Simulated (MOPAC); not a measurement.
# CH8FNOSi2 (SMILES CN([SiH2]O)[SiH2]F) at PM6-D3

Aim: the vertical ionisation energy of CH8FNOSi2 at PM6-D3, from 2 runs. 

The calculation is run with MOPAC 23.2.5.

15 further runs of the same task are left out: 2 that didn't finish, 13 set aside as unsound or not needed.

## 1. The molecule

CH8FNOSi2: 14 atoms, total charge 0, spin state singlet. SMILES: `CN([SiH2]O)[SiH2]F`. The shape was relaxed beforehand at PM6-D3. This is one conformer, not always the lowest.

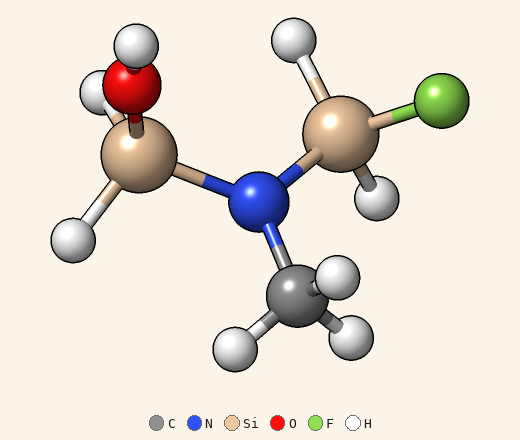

Viewed from a chosen angle; carbon grey, nitrogen blue, silicon light orange, oxygen red, fluorine green, hydrogen white.

## 2. Vibrational wavenumbers at PM6-D3

ch8fnosi2.mop

```
PM6-D3 FORCE THERMO(298,398,100) AUX(PRECISION=6) T=10M THREADS=1


C     -0.696266 +1    -1.224156 +1    -0.897610 +1
N     -0.269741 +1    -0.155692 +1     0.058388 +1
Si     1.268176 +1    -0.293523 +1     0.873234 +1
O      2.543982 +1     0.199056 +1     0.092149 +1
Si    -1.233682 +1     1.289451 +1     0.178268 +1
F     -1.393417 +1     2.011686 +1    -1.232282 +1
H     -0.327490 +1    -2.220332 +1    -0.586123 +1
H     -0.317968 +1    -1.024407 +1    -1.918274 +1
H     -1.799664 +1    -1.302538 +1    -0.950796 +1
H      1.507575 +1    -1.696644 +1     1.144906 +1
H      1.223976 +1     0.504076 +1     2.084545 +1
H      3.198016 +1     0.516091 +1    -0.425243 +1
H     -2.593447 +1     0.956529 +1     0.564486 +1
H     -0.607137 +1     2.265031 +1     1.056522 +1
```

Run with:

```sh
$ mopac ch8fnosi2.mop
```

ch8fnosi2.out:

```text
MOPAC v23.2.5
PM6-D3 CALCULATION RESULTS
[...]
           Empirical Formula: C H8 N O Si2 F  =    14 atoms
      MOLECULAR POINT GROUP   :   C1
[...]
 DIPOLE           X         Y         Z       TOTAL
 POINT-CHG.    -0.207     1.379    -1.706     2.203
 HYBRID        -1.076    -0.129     2.144     2.402
 SUM           -1.283     1.251     0.438     1.845
          GRADIENT NORM =   0.07545
[...]
          ZERO POINT ENERGY      54.745 KCAL/MOL
[...]
 FREQUENCY            31.59         C  1 -- Si 5         +15.4% (991.8%)      5.7%
[...]
 FREQUENCY            45.61         C  1 -- Si 5         +12.3% (699.6%)      0.3%
[...]
 FREQUENCY          2406.39         O  4 -- H 12         +99.6% ( 99.9%)    100.0%
[...]
 FREQUENCY          2650.93         C  1 -- H  9         +50.5% ( 73.9%)     98.1%
[...]
 FREQUENCY          2657.91         C  1 -- H  8         +64.3% ( 83.3%)     99.5%
[...]
 FREQUENCY          2746.51         C  1 -- H  7         +33.7% ( 56.1%)     95.8%
[...]
   TEMP. (K)   PARTITION FUNCTION   H.O.F.    ENTHALPY  HEAT CAPACITY ENTROPY
                                   KCAL/MOL   CAL/MOLE    CAL/K/MOL  CAL/K/MOL
 298.00  VIB.     0.1935D+04                  4203.2184    26.6353    29.1439
         ROT.     0.3675D+06                   888.2803     2.9808    28.4458
         INT.     0.7112D+09                  5091.4987    29.6161    57.5897
         TRA.     0.1355D+28                  1480.4672     4.9680    40.3869
         TOT.                     -213.931    6571.9659    34.5841    97.9766
 298.00  VIB.     0.1935D+04                  4203.2184    26.6353    29.1439
         ROT.     0.3675D+06                   888.2803     2.9808    28.4458
[...]
           FORCE CONSTANT IN CARTESIAN COORDINATES (Millidynes/A)
    ATOM   CHEMICAL       X               Y               Z
   NUMBER   SYMBOL  FORCE CONSTANT  FORCE CONSTANT  FORCE CONSTANT
      1       C        6.897009        6.098272        5.948405
      2       N        7.780316        6.286398        1.470415
      3      Si        5.369412        6.368869        5.691957
      4       O        0.785141        1.596268        4.971318
      5      Si        5.324850        6.378531        5.056812
      6       F        0.507726        1.039277        2.544129
      7       H        1.300061        2.618006        1.405946
      8       H        1.277229        0.539372        3.522853
      9       H        1.292959        2.847901        1.177771
     10       H        0.957821        1.380009        1.076380
[...]
 * JOB ENDED NORMALLY *
[...]
```

It took 0.75 s on 1 thread of AMD EPYC 7R43 (Zen 3), shared host.

## 3. The doublet cation: a single-point energy at PM6-D3

input.mop

```
PM6-D3 CHARGE=1 UHF DOUBLET DISP 1SCF AUX(PRECISION=6) T=10M THREADS=1
CH8FNOSi2

C -0.696266 1 -1.224156 1 -0.897610 1
N -0.269741 1 -0.155692 1 0.058388 1
Si 1.268176 1 -0.293523 1 0.873234 1
O 2.543982 1 0.199056 1 0.092149 1
Si -1.233682 1 1.289451 1 0.178268 1
F -1.393417 1 2.011686 1 -1.232282 1
H -0.327490 1 -2.220332 1 -0.586123 1
H -0.317968 1 -1.024407 1 -1.918274 1
H -1.799664 1 -1.302538 1 -0.950796 1
H 1.507575 1 -1.696644 1 1.144906 1
H 1.223976 1 0.504076 1 2.084545 1
H 3.198016 1 0.516091 1 -0.425243 1
H -2.593447 1 0.956529 1 0.564486 1
H -0.607137 1 2.265031 1 1.056522 1
```

Run with:

```sh
$ mopac input.mop
```

input.out (excerpt; [...] marks lines left out):

```text
MOPAC v23.2.5
PM6-D3 CALCULATION RESULTS
[...]
           Empirical Formula: C H8 N O Si2 F  =    14 atoms
      MOLECULAR POINT GROUP   :   C1
[...]
     SCF FIELD WAS ACHIEVED
[...]
                              SUM =         -2.30507 KCAL/MOL = FINAL HEAT OF FORMATION
          TOTAL ENERGY            =      -1315.39713 EV
          ELECTRONIC ENERGY       =      -4285.26990 EV
          CORE-CORE REPULSION     =       2969.87277 EV
          COSMO AREA              =        155.57 SQUARE ANGSTROMS
          COSMO VOLUME            =        155.07 CUBIC ANGSTROMS
          IONIZATION POTENTIAL    =         14.897486 EV
          ALPHA SOMO LUMO (EV)    =        -14.897 -4.716
          BETA  SOMO LUMO (EV)    =        -14.918 -8.460
          NO. OF ALPHA ELECTRONS  =         19
          NO. OF BETA  ELECTRONS  =         18
          MOLECULAR WEIGHT        =        125.2497         POINT GROUP:  C1
[...]
                             CARTESIAN COORDINATES
   1    C       -0.696266000    -1.224156000    -0.897610000
[...]
              NET ATOMIC CHARGES AND DIPOLE CONTRIBUTIONS
  ATOM NO.   TYPE          CHARGE      No. of ELECS.   s-Pop       p-Pop       d-Pop
    1          C          -0.362718        4.3627     1.10210     3.26062
    2          N          -0.176120        5.1761     1.55988     3.61624
    3         Si           0.549472        3.4505     1.07426     1.34193     1.03433
    4          O          -0.484090        6.4841     1.54790     4.93619
    5         Si           0.740118        3.2599     1.08764     1.23496     0.93729
    6          F          -0.319851        7.3199     1.93114     5.38871
    7          H           0.221940        0.7781     0.77806
    8          H           0.243348        0.7567     0.75665
    9          H           0.219357        0.7806     0.78064
   10          H          -0.004438        1.0044     1.00444
   11          H           0.003327        0.9967     0.99667
   12          H           0.369937        0.6301     0.63006
[...]
 DIPOLE           X         Y         Z       TOTAL
 POINT-CHG.    -0.417    -3.374     1.576     3.747
 HYBRID         0.380     0.127    -2.233     2.268
 SUM           -0.037    -3.248    -0.657     3.314
[...]
 * JOB ENDED NORMALLY *
[...]
```

It took 0.08 s on 1 thread of AMD EPYC 7R43 (Zen 3), shared host.

## 4. Summary of results

At PM6-D3:

| quantity | value |
| --- | --- |
| run 2, PM6-D3: heat of formation | -213.9 kcal/mol |
| run 2, PM6-D3: lowest harmonic wavenumber | 32 cm⁻¹ |
| run 2, PM6-D3: highest harmonic wavenumber | 2747 cm⁻¹ |
| run 2, PM6-D3: zero-point energy | 229.1 kJ/mol |
| doublet cation: total energy | -48.33995 Eh |
| doublet cation: HOMO energy (over α and β) | -14.90 eV |
| doublet cation: LUMO energy (over α and β) | -8.46 eV |
| doublet cation: dispersion energy | -13.21 kJ/mol |
| doublet cation: heat of formation | -2.3 kcal/mol |
| doublet cation: ⟨S²⟩ | 0.760 |
| vertical ionisation energy (to the doublet cation) | 9.177 eV |

What this shows: The vertical ionisation energy comes to 9.18 eV (885 kJ/mol). All 36 modes (run 2, PM6-D3) are real, so the shape is a minimum at this level.
